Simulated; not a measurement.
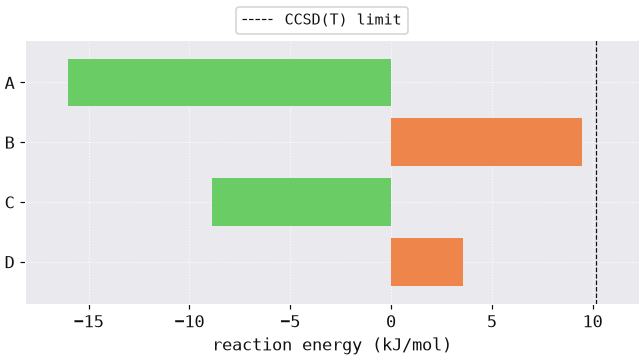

Electronic reaction energy of C₂H₃F₂I (FCC(F)I) + HF (F) → C₂H₃F₃ (FCC(F)F) + HI (I) (SMILES in brackets) at several levels (functionals in def2-TZVPP unless a basis is named), isolated molecules at PBE0-D4 triple-zeta geometries, minima by their frequencies, no zero-point or thermal terms. The line is frozen-core CCSD(T) at the basis limit (MP2 extrapolated from triple and quadruple zeta, plus CCSD(T) less MP2 in a smaller set). No dispersion term is added to LC-wPBE and BLYP. The distance of SCS-MP2/def2-QZVPP to the limit includes basis error. Core potentials past Kr. The limit lies 12.0 kJ/mol from CCSD(T)/def2-TZVPP, so the line itself is uncertain by a part of that.

The letters stand for BLYP, LC-wPBE, PBE-D4 and SCS-MP2/def2-QZVPP. Which is which?

Answer. A: LC-wPBE (−16.0 kJ/mol); B: SCS-MP2/def2-QZVPP (9.5 kJ/mol); C: BLYP (−8.9 kJ/mol); D: PBE-D4 (3.6 kJ/mol).

Note: outer-core shells are correlated without core-valence functions, which makes the correlated values less sure; spin-orbit coupling is left out, and with I it can shift these values; one conformer of each flexible molecule.
